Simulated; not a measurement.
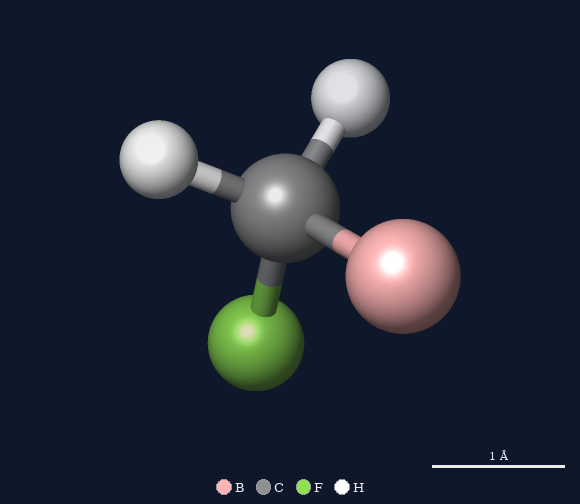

Source: calculation with the program.

Ball-and-stick drawing of a structure.

Count the atoms of each element.

CH2BF, 5 atoms: 1 carbon, 2 hydrogen, 1 boron and 1 fluorine.

How many sets of symmetry-equivalent atoms are there?

4: 1 B, 1 C, 1 F, 2 H.

Which point group does it belong to?

Cs.

Run time: the PBE0-D4/def2-TZVP run behind this (5 atoms in its input) took 8 s of wall time on 2 threads of Arm Neoverse V1. The host was shared with other jobs. The program was a development build.
